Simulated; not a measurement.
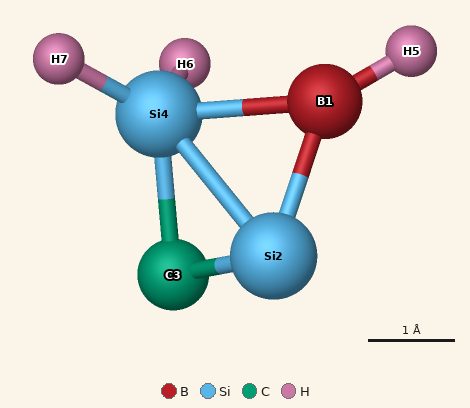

Fig. 1: The input geometry of run 1 (ball-and-stick view, seen at a tilt; atoms are numbered from 1 in the order of the input).

# CH3BSi2: a changed input and its effect

System: CH3BSi2.
Method of run 1: RKS r2SCAN-D4/def2-TZVPP.

The geometry comes from this level: PBE0-D4/def2-TZVP. Text and figures count atoms from 1; the logs count them from 0 in places.

## The input, run 1
```yaml
crystal:
  periodic: [false, false, false]
  atoms:
    - {symbol: B, position_ang: [-0.318583, -0.211044, -1.233361]}
    - {symbol: Si, position_ang: [-0.116221, -1.772807, -0.110130]}
    - {symbol: C, position_ang: [-0.326276, -1.030298, 1.475252]}
    - {symbol: Si, position_ang: [0.450641, 0.427732, 0.548638]}
    - {symbol: H, position_ang: [-0.989831, 0.168717, -2.134876]}
    - {symbol: H, position_ang: [-0.544932, 1.530262, 0.699539]}
    - {symbol: H, position_ang: [1.845202, 0.887449, 0.754938]}
basis:
  gaussian: {orbitals: def2-TZVPP}
hamiltonian: {xc: r2scan, dispersion: d4}
```

Launched with:
```bash
dft run in.yaml --threads 2 --pin off --events-out ev --progress --plain --max-ram 4352MiB
```

Hardware: 2 threads of Arm Neoverse V1, 23 GiB of memory available, shared host.

## Output (run 1)
```
Functional definition: r2SCAN
  parameter k0 = 0.174
  parameter k1 = 0.065
  parameter a1 = 4.9479
  exchange = r2scan_x(k0 = k0, k1 = k1, a1 = a1)
  correlation = r2scan_c
1102 factors; their error is unknown
mean field evaluation 1: about -17496.6457 eV, gradient 6.8e1 eV
mean field evaluation 2: about -17395.7978 eV, gradient 1.5e2 eV
mean field evaluation 4: about -17499.6377 eV, gradient 5.7e1 eV
mean field evaluation 8: about -17510.3312 eV, gradient 6.5e-1 eV
mean field evaluation 16: about -17510.2979 eV, gradient 3.0e-3 eV
mean field -17510.29788671 eV, -643.4915784305 hartree, gradient 4.6e-5 eV, S^2 0.000000; 0 other end points of the search recorded, 0 dependent functions left out
reference -17510.29789913 eV, -643.4915788869 hartree; 21, 21 occupied and 167, 167 virtual orbitals, 1102 factors
Total energy: -17510.34040970 eV, -643.4931411214 hartree
```

For run 2 the input was changed thus:
```diff
-    - {symbol: B, position_ang: [-0.318583, -0.211044, -1.233361]}
-    - {symbol: Si, position_ang: [-0.116221, -1.772807, -0.110130]}
-    - {symbol: C, position_ang: [-0.326276, -1.030298, 1.475252]}
-    - {symbol: Si, position_ang: [0.450641, 0.427732, 0.548638]}
-    - {symbol: H, position_ang: [-0.989831, 0.168717, -2.134876]}
-    - {symbol: H, position_ang: [-0.544932, 1.530262, 0.699539]}
-    - {symbol: H, position_ang: [1.845202, 0.887449, 0.754938]}
+    - {symbol: B, position_ang: [-0.345131, -0.230994, -1.057116]}
+    - {symbol: Si, position_ang: [-0.157251, -2.048520, -0.165992]}
+    - {symbol: C, position_ang: [-0.295539, -0.939735, 1.267553]}
+    - {symbol: Si, position_ang: [0.575815, 0.393679, 0.474170]}
+    - {symbol: H, position_ang: [-1.058994, 0.145853, -1.928123]}
+    - {symbol: H, position_ang: [-0.737805, -1.081450, 2.247915]}
+    - {symbol: H, position_ang: [1.862013, 1.015593, 0.911128]}
```

What does this change do to the results?

With the same method and basis, run 2 lies 52.5 kcal/mol lower.

## Output (run 2)
```
Functional definition: r2SCAN
  parameter k0 = 0.174
  parameter k1 = 0.065
  parameter a1 = 4.9479
  exchange = r2scan_x(k0 = k0, k1 = k1, a1 = a1)
  correlation = r2scan_c
1102 factors; their error is unknown
mean field evaluation 1: about -17500.8761 eV, gradient 6.6e1 eV
mean field evaluation 2: about -17457.0585 eV, gradient 1.2e2 eV
mean field evaluation 4: about -17510.2161 eV, gradient 2.7e1 eV
mean field evaluation 8: about -17512.6098 eV, gradient 2.5e-1 eV
mean field evaluation 16: about -17512.5737 eV, gradient 1.1e-3 eV
mean field -17512.57373189 eV, -643.5752141981 hartree, gradient 1.2e-5 eV, S^2 0.000000; 0 other end points of the search recorded, 0 dependent functions left out
reference -17512.57374401 eV, -643.5752146437 hartree; 21, 21 occupied and 167, 167 virtual orbitals, 1102 factors
Total energy: -17512.61598923 eV, -643.5767671267 hartree
```

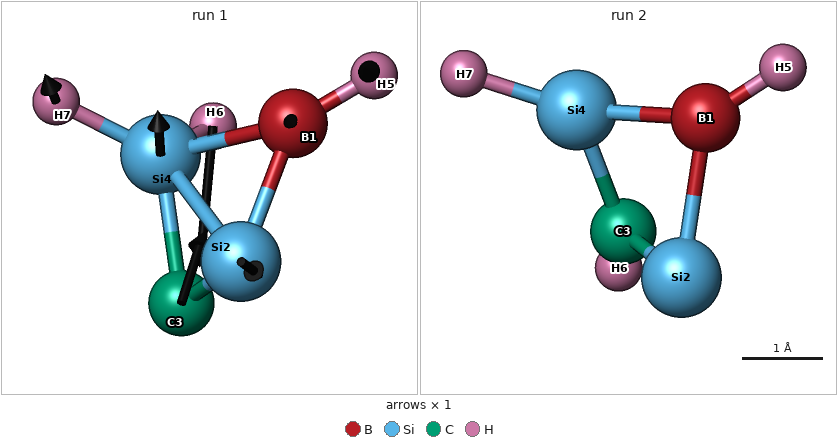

Fig. 2: The two input geometries at one scale (ball-and-stick view, seen at a tilt). The black arrows on the first give the shifts of the atoms after the best rigid fit, at true length. The atom that moves furthest after the best rigid fit is H6 (1.79 Å). By element the largest moves are H 1.79 Å, C 1.10 Å, Si 0.64 Å, B 0.19 Å. Among the contacts that change: C3–H6 2.684 → 1.085 Å, Si4–H6 1.493 → 2.655 Å, Si2–Si4 2.366 → 2.629 Å, B1–Si4 2.043 → 1.893 Å.

## The two runs side by side

| quantity | run 1 | run 2 |
| --- | --- | --- |
| outcome | converged | converged |
| total energy (hartree) | −643.493141 | −643.576767 |
| basis functions | 188 | 188 |
| wall time (shared host) | 5.5 s | 6 s |
